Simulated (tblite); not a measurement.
Geometry relaxation, with input and output: C₂H₉F₅N₂Si₃ (part 1 of 2)

- system: C₂H₉F₅N₂Si₃, SMILES C[Si@H](F)N[Si](F)(F)N[Si](C)(F)F
- method: GFN2-xTB geometry optimisation, gas phase (tblite 0.8.0)

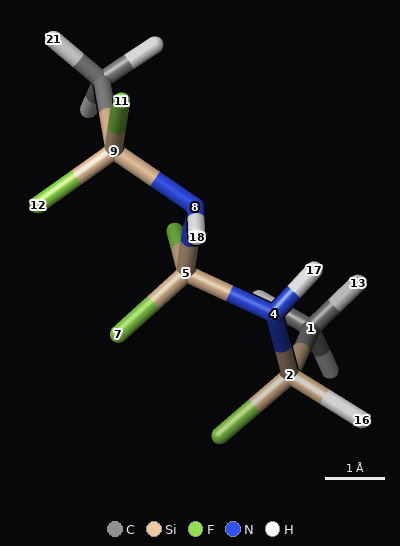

Figure 1. The input geometry (stick view, seen at an oblique angle; atoms are numbered from 1 in the order of the input).

**Input file**
```
{"job": {"xc": "GFN2-xTB", "basis": "xTB", "kind": "relax"}, "charge": 0, "multiplicity": 1}
C      2.954400     1.436200     0.280500
Si     2.771800    -0.358700    -0.062200
F      3.026600    -0.655000    -1.600900
N      1.324400    -1.040600     0.437100
Si     0.078700    -0.616900    -0.561300
F     -0.022900     0.965300    -0.688200
F      0.174400    -1.359600    -1.964300
N     -1.183600    -1.189800     0.343400
Si    -2.633400    -0.793100    -0.412200
C     -3.135000     0.976900    -0.328400
F     -3.753300    -1.641100     0.369000
F     -2.626300    -1.298300    -1.925700
H      2.724100     1.674600     1.338500
H      2.278800     2.039500    -0.341800
H      3.962600     1.787000     0.076900
H      3.817400    -1.070800     0.730200
H      1.086500    -0.729100     1.378600
H     -1.118100    -2.209300     0.313400
H     -3.085200     1.363700     0.697600
H     -2.488800     1.617200    -0.947300
H     -4.162100     1.118900    -0.680100
```

The first line tells a small driver script what to run in tblite; the rest is the geometry in Å.

Launched with:
```bash
OMP_NUM_THREADS=1 python <driver script> task.json out
```

**Log**
```
step      E/eV     max force
  0   -1195.73604    3.051
  1   -1195.99549    1.279
  2   -1196.10152    0.880
  3   -1196.20967    1.056
  4   -1196.33992    0.781
  5   -1196.43626    0.756
  6   -1196.54053    0.551
  7   -1196.60985    0.582
  8   -1196.65256    0.556
  9   -1196.69679    0.489
 10   -1196.73009    0.331
 11   -1196.74935    0.272
 12   -1196.76363    0.200
 13   -1196.77417    0.266
 14   -1196.78364    0.258
 15   -1196.79317    0.206
 16   -1196.80218    0.226
 17   -1196.81055    0.186
 18   -1196.81717    0.195
 19   -1196.82154    0.149
 20   -1196.82550    0.167
 21   -1196.82969    0.136
 22   -1196.83416    0.135
 23   -1196.83654    0.131
 24   -1196.83906    0.106
 25   -1196.84200    0.114
 26   -1196.84579    0.160
 27   -1196.84940    0.131
 28   -1196.85192    0.100
 29   -1196.85386    0.113
 30   -1196.85617    0.117
 31   -1196.85872    0.138
 32   -1196.86109    0.127
 33   -1196.86315    0.147
 34   -1196.86510    0.118
 35   -1196.86720    0.119
 36   -1196.86968    0.139
 37   -1196.87228    0.100
 38   -1196.87458    0.219
 39   -1196.87616    0.089
 40   -1196.87743    0.065
 41   -1196.87830    0.070
 42   -1196.87912    0.081
 43   -1196.88043    0.094
 44   -1196.88173    0.089
 45   -1196.88276    0.051
 46   -1196.88347    0.054
 47   -1196.88414    0.071
 48   -1196.88487    0.077
 49   -1196.88546    0.051
 50   -1196.88580    0.051
 51   -1196.88605    0.054
 52   -1196.88637    0.059
 53   -1196.88696    0.071
 54   -1196.88738    0.061
 55   -1196.88760    0.038
 56   -1196.88760    0.038
 57   -1196.88767    0.024
 58   -1196.88788    0.039
 59   -1196.88803    0.042
 60   -1196.88817    0.038
 61   -1196.88829    0.024
 62   -1196.88842    0.028
 63   -1196.88859    0.043
 64   -1196.88880    0.051
 65   -1196.88899    0.042
 66   -1196.88917    0.031
 67   -1196.88937    0.032
 68   -1196.88961    0.037
 69   -1196.88989    0.038
 70   -1196.89014    0.037
 71   -1196.89035    0.031
 72   -1196.89054    0.033
 73   -1196.89073    0.034
 74   -1196.89089    0.034
 75   -1196.89105    0.031
 76   -1196.89121    0.032
 77   -1196.89134    0.029
 78   -1196.89145    0.025
 79   -1196.89154    0.027
 80   -1196.89167    0.033
 81   -1196.89186    0.046
 82   -1196.89205    0.040
 83   -1196.89219    0.028
 84   -1196.89228    0.030
 85   -1196.89237    0.032
 86   -1196.89250    0.045
 87   -1196.89267    0.043
 88   -1196.89282    0.023
 89   -1196.89293    0.019
 90   -1196.89301    0.021
 91   -1196.89311    0.027
 92   -1196.89325    0.029
 93   -1196.89343    0.035
 94   -1196.89363    0.034
 95   -1196.89385    0.038
 96   -1196.89407    0.031
 97   -1196.89433    0.041
 98   -1196.89466    0.051
 99   -1196.89504    0.047
100   -1196.89546    0.046
101   -1196.89587    0.050
102   -1196.89628    0.050
103   -1196.89675    0.057
104   -1196.89732    0.047
105   -1196.89793    0.044
106   -1196.89820    0.136
107   -1196.89741    0.248
108   -1196.89867    0.079
109   -1196.89837    0.174
110   -1196.89912    0.043
111   -1196.89935    0.053
112   -1196.89974    0.122
113   -1196.90011    0.079
114   -1196.90042    0.030
115   -1196.90054    0.029
116   -1196.90078    0.029
117   -1196.90102    0.034
118   -1196.90127    0.042
119   -1196.90144    0.050
120   -1196.90165    0.041
121   -1196.90190    0.035
122   -1196.90228    0.041
123   -1196.90261    0.047
124   -1196.90289    0.047
125   -1196.90310    0.058
126   -1196.90322    0.087
127   -1196.90337    0.069
128   -1196.90371    0.032
129   -1196.90395    0.028
130   -1196.90451    0.040
131   -1196.90477    0.065
132   -1196.90512    0.072
133   -1196.90572    0.037
134   -1196.90624    0.046
135   -1196.90677    0.042
136   -1196.90728    0.075
137   -1196.90802    0.052
138   -1196.90887    0.109
139   -1196.91091    0.109
140   -1196.91433    0.111
141   -1196.91207    0.387
142   -1196.91975    0.213
143   -1196.92243    0.268
144   -1196.92163    0.437
145   -1196.92724    0.071
146   -1196.92933    0.102
147   -1196.93184    0.292
148   -1196.93472    0.129
149   -1196.93664    0.106
150   -1196.93863    0.236
151   -1196.94135    0.092
152   -1196.94314    0.089
153   -1196.94574    0.264
154   -1196.94958    0.080
155   -1196.95094    0.082
156   -1196.95236    0.135
157   -1196.95314    0.097
158   -1196.95404    0.112
159   -1196.95506    0.104
160   -1196.95616    0.120
161   -1196.95739    0.089
162   -1196.95894    0.073
163   -1196.96020    0.087
164   -1196.96100    0.130
165   -1196.96195    0.101
166   -1196.96256    0.073
167   -1196.96344    0.043
168   -1196.96398    0.044
169   -1196.96489    0.060
170   -1196.96563    0.055
171   -1196.96632    0.058
172   -1196.96683    0.064
173   -1196.96731    0.044
174   -1196.96766    0.040
175   -1196.96797    0.034
176   -1196.96815    0.033
177   -1196.96830    0.031
178   -1196.96848    0.038
179   -1196.96871    0.044
180   -1196.96893    0.042
181   -1196.96911    0.037
182   -1196.96929    0.035
183   -1196.96948    0.033
184   -1196.96967    0.032
185   -1196.96984    0.044
186   -1196.96997    0.038
187   -1196.97009    0.042
188   -1196.97021    0.024
189   -1196.97034    0.028
190   -1196.97047    0.030
191   -1196.97058    0.032
192   -1196.97067    0.019
193   -1196.97075    0.024
194   -1196.97086    0.027
195   -1196.97101    0.033
196   -1196.97121    0.042
197   -1196.97140    0.034
198   -1196.97155    0.030
199   -1196.97170    0.036
200   -1196.97184    0.030
201   -1196.97198    0.030
202   -1196.97209    0.029
203   -1196.97219    0.024
204   -1196.97230    0.030
205   -1196.97243    0.028
206   -1196.97256    0.025
207   -1196.97268    0.030
208   -1196.97280    0.034
209   -1196.97293    0.027
210   -1196.97308    0.028
211   -1196.97325    0.031
212   -1196.97344    0.030
213   -1196.97363    0.028
214   -1196.97379    0.022
215   -1196.97390    0.020
216   -1196.97400    0.024
217   -1196.97412    0.030
218   -1196.97428    0.030
219   -1196.97445    0.029
220   -1196.97462    0.031
221   -1196.97478    0.031
222   -1196.97494    0.029
223   -1196.97509    0.023
224   -1196.97523    0.028
225   -1196.97534    0.030
226   -1196.97546    0.036
227   -1196.97561    0.030
228   -1196.97582    0.025
229   -1196.97591    0.019
230   -1196.97601    0.020
231   -1196.97610    0.022
232   -1196.97620    0.020
233   -1196.97628    0.018
234   -1196.97633    0.014
235   -1196.97637    0.018
236   -1196.97640    0.016
237   -1196.97645    0.019
238   -1196.97652    0.025
239   -1196.97656    0.020
240   -1196.97660    0.016
241   -1196.97663    0.011
242   -1196.97666    0.016
243   -1196.97669    0.016
244   -1196.97673    0.016
245   -1196.97677    0.016
246   -1196.97680    0.013
247   -1196.97685    0.018
248   -1196.97693    0.021
249   -1196.97704    0.023
250   -1196.97716    0.023
251   -1196.97726    0.024
252   -1196.97738    0.030
253   -1196.97757    0.034
254   -1196.97782    0.042
255   -1196.97810    0.037
256   -1196.97832    0.027
257   -1196.97848    0.033
258   -1196.97860    0.034
259   -1196.97873    0.037
260   -1196.97885    0.029
261   -1196.97897    0.031
262   -1196.97908    0.022
263   -1196.97917    0.019
264   -1196.97921    0.020
265   -1196.97926    0.015
266   -1196.97932    0.016
267   -1196.97937    0.023
268   -1196.97943    0.020
269   -1196.97949    0.013
270   -1196.97952    0.015
271   -1196.97956    0.013
272   -1196.97960    0.014
273   -1196.97964    0.012
274   -1196.97967    0.009
275   -1196.97968    0.008
276   -1196.97970    0.007
277   -1196.97970    0.005
278   -1196.97971    0.005
279   -1196.97971    0.005
280   -1196.97972    0.005
281   -1196.97972    0.004
```

**Trajectory as extended XYZ (Å, eV, eV/Å), 12 frames, from step=0 to step=281**
```
21
Properties=species:S:1:pos:R:3:forces:R:3 step=0 energy=-1195.73604
C     2.9544    1.4362    0.2805   -0.2940   1.5960   0.3740
Si    2.7718   -0.3587   -0.0622    2.9360  -0.6060   0.5680
F     3.0266   -0.6550   -1.6009   -0.0220  -0.1160  -0.4180
N     1.3244   -1.0406    0.4371    0.4310  -0.3990   1.8090
Si    0.0787   -0.6169   -0.5613    0.1680   0.5080  -1.6460
F    -0.0229    0.9653   -0.6882   -0.2150   0.2810  -0.5050
F     0.1744   -1.3596   -1.9643    0.1840   0.4070  -0.1650
N    -1.1836   -1.1898    0.3434   -1.4320  -1.6290   0.6940
Si   -2.6334   -0.7931   -0.4122   -1.6150   0.0390  -0.0150
C    -3.1350    0.9769   -0.3284   -0.0690   1.3040  -0.0210
F    -3.7533   -1.6411    0.3690    0.0200  -0.2180  -0.1890
F    -2.6263   -1.2983   -1.9257   -0.2650  -0.1980  -0.1950
H     2.7241    1.6746    1.3385    0.1690  -0.1160  -0.6630
H     2.2788    2.0395   -0.3418    0.1920  -0.1030   0.2390
H     3.9626    1.7870    0.0769   -0.0430  -0.0200   0.0630
H     3.8174   -1.0708    0.7302   -0.3790   0.0460  -0.4260
H     1.0865   -0.7291    1.3786    0.2600  -0.5600  -0.1500
H    -1.1181   -2.2093    0.3134    0.0140   0.2320   0.6400
H    -3.0852    1.3637    0.6976   -0.0190  -0.1390  -0.3490
H    -2.4888    1.6172   -0.9473   -0.2740  -0.2190   0.2610
H    -4.1621    1.1189   -0.6801    0.2530  -0.0890   0.0950
21
Properties=species:S:1:pos:R:3:forces:R:3 step=25 energy=-1196.84200
C     3.0933    1.5457    0.2950    0.0120  -0.0590  -0.0070
Si    3.0381   -0.3317    0.0550    0.0180   0.1070  -0.0360
F     3.2743   -0.6237   -1.5067    0.0080  -0.0110   0.0410
N     1.4488   -0.9269    0.4449    0.0790  -0.0080   0.0640
Si    0.0962   -0.6562   -0.5532   -0.0030  -0.0700   0.0320
F    -0.1426    0.9015   -0.8399    0.0340  -0.0210  -0.0660
F     0.4004   -1.2295   -2.0048   -0.0490   0.0560  -0.0800
N    -1.3523   -1.2685    0.1188   -0.0820  -0.0340   0.0040
Si   -2.9069   -0.8367   -0.4778   -0.0360   0.0860  -0.0210
C    -3.2432    1.0059   -0.3312   -0.0040  -0.0410  -0.0020
F    -3.9338   -1.7712    0.3300    0.0700   0.0370  -0.0280
F    -3.1348   -1.3343   -1.9857    0.0050  -0.0210   0.0970
H     2.8343    1.8230    1.3138    0.0700   0.0230  -0.0390
H     2.3670    2.0191   -0.3646    0.0420  -0.0230   0.0210
H     4.0707    1.9618    0.0651   -0.0420  -0.0140   0.0410
H     4.0101   -1.1746    0.7348   -0.0720   0.0400   0.0360
H     1.2858   -1.1378    1.4130   -0.0260  -0.0490  -0.0350
H    -1.3022   -2.1176    0.6561    0.0420   0.0320  -0.0380
H    -3.1273    1.3438    0.6953   -0.0570   0.0060  -0.0480
H    -2.5383    1.5664   -0.9389   -0.0470  -0.0150   0.0180
H    -4.2465    1.2585   -0.6662    0.0400  -0.0200   0.0460
21
Properties=species:S:1:pos:R:3:forces:R:3 step=51 energy=-1196.88605
C     3.1657    1.5725    0.3082   -0.0120   0.0140  -0.0020
Si    3.0483   -0.3033    0.1313   -0.0040   0.0520  -0.0120
F     3.4637   -0.6663   -1.3794    0.0090  -0.0120   0.0010
N     1.4340   -0.9013    0.3717    0.0290   0.0060  -0.0310
Si    0.1008   -0.6404   -0.6575    0.0100   0.0070   0.0030
F    -0.0988    0.9157   -0.9627    0.0090   0.0190  -0.0010
F     0.3345   -1.2021   -2.1310    0.0180   0.0150  -0.0110
N    -1.3359   -1.2400    0.0520   -0.0080   0.0070   0.0060
Si   -2.9296   -0.8221   -0.4386   -0.0060  -0.0040   0.0010
C    -3.3340    1.0058   -0.3220    0.0190  -0.0230  -0.0050
F    -3.8773   -1.7382    0.4775    0.0100  -0.0130   0.0040
F    -3.2490   -1.3943   -1.9012   -0.0090  -0.0030   0.0220
H     2.9703    1.9048    1.3230    0.0040  -0.0260   0.0120
H     2.4446    2.0663   -0.3385   -0.0080  -0.0180  -0.0220
H     4.1553    1.9258    0.0313   -0.0130  -0.0020  -0.0020
H     3.9170   -1.1011    0.9793    0.0010  -0.0340   0.0250
H     1.2776   -1.4508    1.1962   -0.0070  -0.0060   0.0180
H    -1.2484   -2.0705    0.6125   -0.0390   0.0100  -0.0060
H    -3.2499    1.3643    0.6996   -0.0210   0.0020  -0.0150
H    -2.6520    1.5895   -0.9317   -0.0050   0.0090  -0.0010
H    -4.3458    1.2027   -0.6671    0.0220  -0.0010   0.0160
21
Properties=species:S:1:pos:R:3:forces:R:3 step=76 energy=-1196.89121
C     3.1461    1.5560    0.2974    0.0020  -0.0070  -0.0050
Si    3.0654   -0.3233    0.1385   -0.0070   0.0300   0.0070
F     3.5244   -0.7064   -1.3544    0.0000  -0.0080   0.0100
N     1.4480   -0.9255    0.3457   -0.0040   0.0080  -0.0160
Si    0.1162   -0.6097   -0.6702   -0.0160  -0.0020   0.0080
F    -0.0678    0.9588   -0.9275   -0.0160  -0.0070   0.0050
F     0.3482   -1.1170   -2.1638    0.0040   0.0110   0.0150
N    -1.3229   -1.2193    0.0282   -0.0050  -0.0090  -0.0010
Si   -2.9308   -0.8224   -0.4312    0.0090  -0.0030   0.0030
C    -3.3418    1.0036   -0.3269    0.0020  -0.0120  -0.0030
F    -3.8371   -1.7392    0.5264    0.0010   0.0070   0.0000
F    -3.2934   -1.4257   -1.8708    0.0060   0.0050   0.0080
H     2.9453    1.8871    1.3124    0.0050  -0.0090  -0.0220
H     2.4088    2.0228   -0.3522    0.0190  -0.0070   0.0080
H     4.1258    1.9315    0.0145   -0.0200   0.0040   0.0030
H     3.9034   -1.1123    1.0263    0.0080  -0.0090   0.0040
H     1.2695   -1.4424    1.1871   -0.0040  -0.0140  -0.0050
H    -1.2368   -2.0488    0.5909    0.0220   0.0050  -0.0120
H    -3.2762    1.3637    0.6955   -0.0040   0.0060  -0.0110
H    -2.6539    1.5896   -0.9279   -0.0060   0.0040   0.0060
H    -4.3494    1.1957   -0.6851    0.0050   0.0050  -0.0010
```

The GFN2-xTB geometry optimisation behind this (21 atoms in its input) took 3.5 s of wall time on one thread of Arm Neoverse V1. The host was shared with other jobs, which can slow a run.
